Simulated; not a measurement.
# Quasiparticle gap of Sb (honeycomb bilayer), part 2 of 2

Wanted: the fundamental gap of Sb (honeycomb bilayer) with a many-body correction, and what it costs.

PBEsol, then G0W0 on it, plane waves, PAW. Known limits of the many-body steps: not at the basis limit; coarse mesh for a sheet; no spin-orbit coupling.

So far. Step 3 (Bands along the symmetry lines): The gap is indirect, with the least direct gap 0.53 eV higher.

### 4. G0W0 on the 6×6×1 mesh

Now the one-shot GW correction: screening in the RPA, then the self-energy of the levels asked for. This step takes PAW set soft_1 files.

This step: G0W0 on PBEsol, plane waves, PAW; PAW set soft_1.

File input.yaml:

```yaml
crystal:
  lattice:
    - [4.0103421423, 0.0, 0.0]
    - [-2.0051710711, 3.4730581731, 0.0]
    - [0.0, 0.0, 37.4]
  atoms:
    - { symbol: Sb, position: [0.3333333333, 0.6666666667, 0.4487071665] }
    - { symbol: Sb, position: [0.6666666667, 0.3333333333, 0.4047697972] }
    - { symbol: Sb, position: [0.6666666667, 0.3333333333, 0.5952302028] }
    - { symbol: Sb, position: [0.3333333333, 0.6666666667, 0.5512928335] }
  periodic: [true, true, false]
kpoints:
  mp_grid: { grid: [6, 6, 1] }
hamiltonian:
  xc: pbesol
  pseudopotentials: { kind: paw, paw: { folder: soft_1 }, xc_functional: pbe }
scf:
  occupations: { method: fixed }
  convergence: { dr2_threshold: 1.0e-10 }
gw:
  n_empty_bands: 768
  ecut_chi: 75.0
  qp_bands: [v2, c2]
  qp_kpoints: band_edges
  screening: { model: contour_deformation }
```

Run with:

```
> dft run input.yaml --threads 4 --pin off --max-ram 17510MiB --backend cpu --events-out ev --progress --plain --runs-dir out
```

Numbers of over 12 decimals in the logs are rounded to 6 here.

Output:

```text
[...]
Crystal: 4 atoms, lattice volume = 520.913 Å³
Basis set: ecut = 420 eV, 10229 PW (Γ)
Bands: 36, of which v1, the nominal top of the filled ones, is band 30 counted from 1 (29 counted from 0)
Symmetry: 12 space group operations
[...]
k-points: 7 of 36 (time reversal used)
[...]
SCF iter  11: F=-25631.863450 eV  HF=-25631.863450 eV  |F-HF|=6.91e-11  |Δ(HF+E_count)|=  2.58e-10  Δρ=4.59e-8  dr2=2.70e-11  ethr=1.00e-12  ⟨swp⟩=16.9  Hψ=1383  notcnv=0
SCF 1 converged in 11 iterations: F = -25631.863450 eV  dr2 = 2.70e-11
[...]
G₀W₀ screening: q 1/7
[... further progress lines ...]
SCF converged after 11 iterations
Free energy (F): -25631.863450 eV
[...]
Internal energy: -25631.863450 eV  (E = F + TS)
E sigma→0 (E₀):  -25631.863450 eV
Fermi energy:    -4.658082 eV
[...]
--- Band table (eV; the first three rows and the last of 7) ---
  k-point 0: bands = [... 26 lower, -4.7325, -4.7325, -4.6581, -4.6581, -3.0933, -2.6085, -1.9600, -1.9600, ... 2 higher]
  k-point 1: bands = [... 26 lower, -6.0810, -5.3447, -5.2711, -4.8380, -3.1263, -2.8015, -1.4909 (-1.4909°), -1.4345 (-1.4345°), ... 2 higher]
  k-point 2: bands = [... 26 lower, -6.1973, -6.1413, -6.0682, -5.3929, -3.9509, -3.2319, -2.0861, -1.3665, ... 2 higher]
  k-point 6: bands = [... 26 lower, -7.3253, -6.8898, -6.6991, -6.3364, -3.8608, -3.2821, -1.7859, -1.7308, ... 2 higher]
  ° read free of the cell's end (the report's vacuum.weakly_bound_levels)
--- G₀W₀: contour deformation, 7 samples at zero and on the imaginary axis and 1 off it, 36 q-points, 768 empty bands' worth ---
  eigenvalues of the whole cell's RPA ε∞ on this k-mesh (on a slab, of 1 + 4πα/V) = 1.2394, 5.9869, 5.9869; static W/v taken at q = 0 is 0.343602
  gw.qp_kpoints: band_edges: 6 of 7 stored k-points solved, in 1 pass; an edge of the gap read off the rows below is read off those points alone
    valence top: of the k-points left out ik 5 came nearest to being solved in a further pass, in band 30 (counted from 1, as in the quasiparticle table): it holds the edge there only if its correction is more favourable than any solved in that band by at least 1.135 eV; those differ by 0.090 eV
    conduction bottom: of the k-points left out ik 5 came nearest to being solved in a further pass, in band 31 (counted from 1, as in the quasiparticle table): it holds the edge there only if its correction is more favourable than any solved in that band by at least 0.655 eV; those differ by 0.243 eV
    ik  band        ε_KS         Σx   Σc(E_QP)       V_xc       Z   E_QP_lin       E_QP  E_QP is
     0    29     -4.6581   -14.9921     0.5285   -14.1632  0.7335    -4.9608    -4.9585  root
     0    30     -4.6581   -14.9921     0.5285   -14.1632  0.7335    -4.9608    -4.9585  root
     0    31     -3.0933    -9.3185    -3.4766   -13.2528  0.7488    -2.6292    -2.6356  root
     0    32     -2.6085    -9.5010    -3.7043   -13.6977  0.7391    -2.1087    -2.1162  root
     1    29     -5.2711   -14.7929     0.7463   -13.7173  0.7272    -5.6038    -5.6003  root
     1    30     -4.8380   -13.3968     0.6854   -12.3211  0.7259    -5.2327    -5.2282  root
     1    31     -3.1263    -8.5425    -3.3052   -12.1983  0.7346    -2.7722    -2.7758  root
     1    32     -2.8015    -8.5373    -3.4418   -12.3479  0.7304    -2.4277    -2.4328  root
     2    29     -6.0682   -14.8154     1.1249   -13.3199  0.7171    -6.4432    -6.4388  root
     2    30     -5.3929   -13.9896     0.7329   -12.9174  0.7214    -5.7368    -5.7322  root
     2    31     -3.9509    -7.6252    -2.9694   -10.8351  0.7448    -3.7091    -3.7105  root
     2    32     -3.2319    -8.0758    -3.1738   -11.5287  0.7347    -2.9502    -2.9528  root
     3    29     -6.3726   -14.8503     1.2734   -13.1921  0.7123    -6.7622    -6.7574  root
     3    30     -6.1803   -13.7205     1.1014   -12.2373  0.7041    -6.5673    -6.5620  root
     3    31     -3.4270    -8.0047    -3.2696   -11.5763  0.7423    -3.1220    -3.1249  root
     3    32     -3.0590    -6.8960    -3.1913   -10.2811  0.7342    -2.8641    -2.8652  root
     4    29     -5.9552   -13.5492     1.2210   -11.8936  0.7003    -6.3962    -6.3898  root
     4    30     -4.9422   -14.0818     0.6946   -13.0262  0.7250    -5.3070    -5.3032  root
     4    31     -2.9536    -7.8593    -3.2217   -11.3451  0.7340    -2.6871    -2.6895  root
     4    32     -2.2889    -7.9831    -3.4458   -11.7331  0.7220    -1.9810    -1.9848  root
     6    29     -6.6991   -14.4415     1.5382   -12.4992  0.6884    -7.1107    -7.1031  root
     6    30     -6.3364   -14.4058     1.1920   -12.8470  0.7078    -6.7076    -6.7032  root
     6    31     -3.8608    -6.8158    -3.0278   -10.0578  0.7397    -3.6454    -3.6466  root
     6    32     -3.2821    -7.2479    -3.2336   -10.7493  0.7285    -3.0122    -3.0143  root
```

The job ended after 18 min (4 threads of Arm Neoverse V2, shared host; peak memory 11 GiB; 69 min of CPU time).

This step gave:

* bands summed: 798
* plane waves in the screening matrix: 755
* q-points in the mesh: 36
* G0W0 gap on the mesh: 1.248 eV
* k of the valence top: 0, 0, 0
* k of the conduction bottom: 0, 0.3333, 0
* starting gap on the mesh: 0.7072 eV
* Z at the valence top: 0.7335
* Z at the conduction bottom: 0.7448
* least direct G0W0 gap on the computed points: 2.022 eV

The gap on the mesh goes from 0.71 eV to 1.25 eV, a correction of +0.54 eV. Between the two edge states, bare exchange in place of the xc potential would open the gap by 4.04 eV, and correlation takes back 3.50 eV.

Limits: finite bands, cutoff and mesh; coarse mesh for a sheet; no spin-orbit coupling. v1 is the top filled band, c1 the lowest empty one. Levels before and after the correction, in eV, zero at the valence-band top of each column:

|  | conduction bottom | valence top |
| --- | --- | --- |
| Kohn-Sham | 0.71 | 0.00 |
| G0W0 | 1.25 | 0.00 |

|  | level | occupation | energy (eV) |
| --- | --- | --- | --- |
| Kohn-Sham | Γ v2-v1 | 2 | 0.000 |
| Kohn-Sham | Γ c1 | 0 | 1.565 |
| Kohn-Sham | Γ c2 | 0 | 2.050 |
| Kohn-Sham | (0 0.333 0) v2 | 2 | -1.410 |
| Kohn-Sham | (0 0.333 0) v1 | 2 | -0.735 |
| Kohn-Sham | (0 0.333 0) c1 | 0 | 0.707 |
| Kohn-Sham | (0 0.333 0) c2 | 0 | 1.426 |
| G0W0 | Γ v2-v1 | 2 | 0.000 |
| G0W0 | Γ c1 | 0 | 2.323 |
| G0W0 | Γ c2 | 0 | 2.842 |
| G0W0 | (0 0.333 0) v2 | 2 | -1.480 |
| G0W0 | (0 0.333 0) v1 | 2 | -0.774 |
| G0W0 | (0 0.333 0) c1 | 0 | 1.248 |
| G0W0 | (0 0.333 0) c2 | 0 | 2.006 |

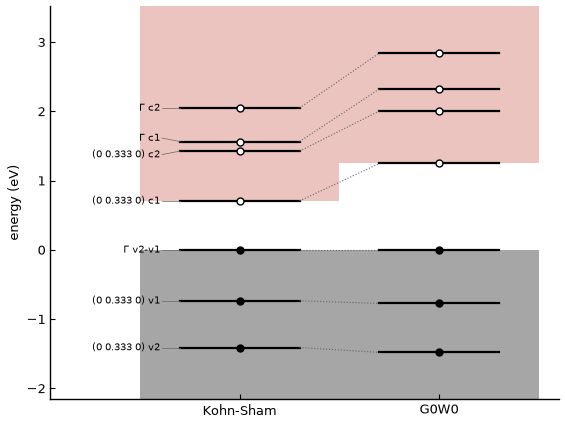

Levels before and after the correction. Shaded: valence and conduction bands. Filled marks are occupied levels, open marks empty ones.

The parts of the quasiparticle energy at the two band edges (eV; QP = start + Σx + Σc − Vxc):

| run | edge | start | Σx | Σc | Vxc | Z | QP |
| --- | --- | --- | --- | --- | --- | --- | --- |
| G0W0 | valence top | -4.66 | -14.99 | 0.53 | -14.16 | 0.73 | -4.96 |
| G0W0 | conduction bottom | -3.95 | -7.63 | -2.97 | -10.84 | 0.74 | -3.71 |

### 5. Spin-orbit coupling

The many-body steps leave out spin-orbit coupling, so its effect is taken from a two-component run, with twice the bands.

This step: DFT, PBEsol with spin-orbit coupling, plane waves, PAW; PAW set soft_1.

File input.yaml:

```yaml
crystal:
  lattice:
    - [4.0103421423, 0.0, 0.0]
    - [-2.0051710711, 3.4730581731, 0.0]
    - [0.0, 0.0, 37.4]
  atoms:
    - { symbol: Sb, position: [0.3333333333, 0.6666666667, 0.4487071665] }
    - { symbol: Sb, position: [0.6666666667, 0.3333333333, 0.4047697972] }
    - { symbol: Sb, position: [0.6666666667, 0.3333333333, 0.5952302028] }
    - { symbol: Sb, position: [0.3333333333, 0.6666666667, 0.5512928335] }
  periodic: [true, true, false]
kpoints:
  mp_grid: { grid: [6, 6, 1] }
  band_path:
    path:
      - [0.0, 0.0, 0.0]
      - [0.5, 0.0, 0.0]
      - [0.3333333333, 0.3333333333, 0.0]
      - [0.0, 0.3333333333, 0.0]
      - [0.25, 0.0, 0.0]
    npoints: 1
hamiltonian:
  xc: pbesol
  pseudopotentials: { kind: paw_fr, paw: { folder: soft_1 }, xc_functional: pbe }
scf:
  occupations: { method: fermi_dirac, width: 0.02 }
  n_extra_bands: 10
magnetization:
  noncollinear: true
  spin_orbit: true
output:
  eigenvalues: true
  forces: true
  stress: true
```

Output:

```text
[...]
non-collinear run that drives no moment, with spin-orbit: no starting moment large enough to seed its density (crystal.atoms[].spin), no starting occupations that ask for one, no magnetisation constraint and no magnetic field, so the semilocal B_xc is pinned to zero
Crystal: 4 atoms, lattice volume = 520.913 Å³
Basis set: ecut = 420 eV, 10229 PW (Γ), exchange–correlation on 54×54×500 points (8 copies of the dense FFT grid, shifted against one another)
Bands: 70, of which v1, the nominal top of the filled ones, is band 60 counted from 1 (59 counted from 0)
Symmetry: 12 space group operations + 12 with time reversal
[...]
k-points: 7 of 36 (time reversal used)
Projection manifold: j_resolved (fully-relativistic pseudo-atomic orbitals)
[...]
SCF iter   1: F=—  HF=-25641.399950 eV  |F-HF|=—  |Δ(HF+E_count)|=         —  Δρ=9.37e-3  dr2=5.14e-1  dr2_m=0.00e0 (ungated)  ethr=8.45e-4  |M|=0.00e0 ∫|m|=0.00e0 μB  |m|>n=0.0e0 m-floor=0.0e0 τ_xc=0.0e0  β_m=0.30  ⟨swp⟩=2.1  Hψ=3690  notcnv=0
[...]
spin=Noncollinear: Resta preconditioning applied to the charge; magnetization (m_x, m_y, m_z) channels mix plain (no charge-response kernel on spin).
SCF iter   2: F=—  HF=-25641.338003 eV  |F-HF|=—  |Δ(HF+E_count)|=   6.19e-2  Δρ=6.73e-3  dr2=2.56e-1  dr2_m=0.00e0 (ungated)  ethr=8.45e-4  |M|=0.00e0 ∫|m|=0.00e0 μB  |m|>n=0.0e0 m-floor=0.0e0 τ_xc=0.0e0  β_m=0.65  ⟨swp⟩=2.0  Hψ=621  notcnv=0
[...]
SCF iter   8: F=-25641.287631 eV  HF=-25641.287631 eV  |F-HF|=5.87e-8  |Δ(HF+E_count)|=   2.22e-6  Δρ=3.81e-6  dr2=8.47e-8  dr2_m=0.00e0 (ungated)  ethr=1.67e-10  |M|=0.00e0 ∫|m|=0.00e0 μB  |m|>n=0.0e0 m-floor=0.0e0 τ_xc=0.0e0  ⟨swp⟩=8.1  Hψ=3076  notcnv=0
SCF 1 converged in 8 iterations: F = -25641.287631 eV  dr2 = 8.47e-8
[...]
SCF converged after 8 iterations
Magnetization: |M| = 0.0000 μB,  M = (+0.0000, +0.0000, +0.0000) μB
Absolute magnetization: 0.0000 μB (∫|m|)
  site 0: m = (+0.0000, +0.0000, +0.0000) μB, |m| = 0.0000 μB  (R = 1.17 Å)
  site 1: m = (+0.0000, +0.0000, +0.0000) μB, |m| = 0.0000 μB  (R = 1.17 Å)
  site 2: m = (+0.0000, +0.0000, +0.0000) μB, |m| = 0.0000 μB  (R = 1.17 Å)
  site 3: m = (+0.0000, +0.0000, +0.0000) μB, |m| = 0.0000 μB  (R = 1.17 Å)
Free energy (F): -25641.287631 eV
[...]
Internal energy: -25641.287629 eV  (E = F + TS)
E sigma→0 (E₀):  -25641.287630 eV
Entropy (-TS):   -0.000001 eV (-0.000 meV/atom)
Fermi energy:    -4.177557 eV
[...]
--- Forces (eV/Å), atoms counted from 1 ---
  atom   1  Sb     0.00000000    -0.00000000    -0.05515568
  atom   2  Sb    -0.00000000     0.00000000    -0.07948379
  atom   3  Sb    -0.00000000     0.00000000     0.07948379
  atom   4  Sb     0.00000000    -0.00000000     0.05515568
  max |Σ_I F_I| component: 2.78e-17 eV/Å
--- 2D stress c σ (N/m, compression-positive) ---
        1.303765       0.000000       0.000000
       -0.000000       1.303765       0.000000
        0.000000       0.000000       0.000000
  P = ½ c Tr σ = 1.3038 N/m
--- Band table (eV; the first three rows and the last of 7) ---
  k-point 0: bands = [... 56 lower, -4.4515, -4.4515, -4.3743, -4.3743, -3.1448, -3.1448, -2.7400, -2.7400, ... 6 higher]
  k-point 1: bands = [... 56 lower, -5.2259, -5.2259, -4.7559, -4.7559, -3.1543, -3.1543, -2.8341, -2.8341, ... 6 higher]
  k-point 2: bands = [... 56 lower, -5.9341, -5.9341, -5.3466, -5.3466, -3.9453, -3.9453, -3.2357, -3.2357, ... 6 higher]
  k-point 6: bands = [... 56 lower, -6.7966, -6.6181, -6.4462, -6.2433, -3.8706, -3.8432, -3.2955, -3.2769, ... 6 higher]
  ° read free of the cell's end (the report's vacuum.weakly_bound_levels)
```

Run time: 27 s. Hardware: 4 threads; peak memory 2.5 GiB; 1.8 min of CPU time.

Numbers from this step:

```
gap                             : 0.4289 eV
valence top at                  : Γ
conduction bottom at            : k = (0.000, 0.333, 0.000)
least direct gap                : 1.190 eV
cell height                     : 37.40 Å
thickness between outer atoms   : 7.123 Å
ionisation potential (top face) : 4.374 eV
electron affinity (top face)    : 3.945 eV
```

The gap stands −0.28 eV against PBEsol.

With spin-orbit coupling the PBEsol gap goes from 0.707 eV to 0.429 eV, a change of −0.278 eV, read at the same corners and edge points and on the mesh. Added to the G0W0 gap, 1.248 eV, it gives 0.970 eV.

### 6. What came out

| Item | Value |
| --- | --- |
| PBEsol gap | 0.71 eV, indirect |
| G0W0 gap on the mesh | 1.25 eV, from k = Γ to k = (0.000, 0.333, 0.000) |
| with the spin-orbit change | 0.97 eV |
| GW settings | 6×6×1 mesh, 768 empty bands, screening to 75 eV, PAW set soft_1 files |
| known limits | not at the basis limit; coarse mesh for a sheet |

The correction moves the gap on the mesh from 0.71 eV to 1.25 eV (+0.54 eV): the valence edge shifts by −0.30 eV and the conduction edge by +0.24 eV on the run's own scale; in a sheet such absolute shifts are far from their band limit. Z is 0.73 and 0.74 at the edges, as usual for well-defined quasiparticles. The GW step took 18 min, about 141 times the 7.5 s of the PBEsol step. The run is at finite bands, cutoff and mesh; with a second rung (340 bands and 41 eV gave 1.08 eV, 798 bands and 75 eV 1.25 eV), a line in one over the bands estimates the limit at 1.37 eV on this mesh. The mesh in the plane is coarse for a sheet; gap and any exciton binding can still move on denser ones.

[Paths, hosts, dates, memory and timing lines, banners, echoed tables and standing remarks are left out of the program output.]

[Logs are printed without paths, hosts, clocks, repeated set-up lines and the standing remarks that a program may print on its own settings, such as how far it seeks lower states.]

[Runs of the session that timed out or met a known fault of the program may be left out.]

[Cells called generated may have been cut or substituted from an entry of the Crystallography Open Database or the Materials Project.]

[Hosts, paths, dates, database ids (printed as entryN), source tags and the programs' standing remarks are cut or masked in the printed files.]
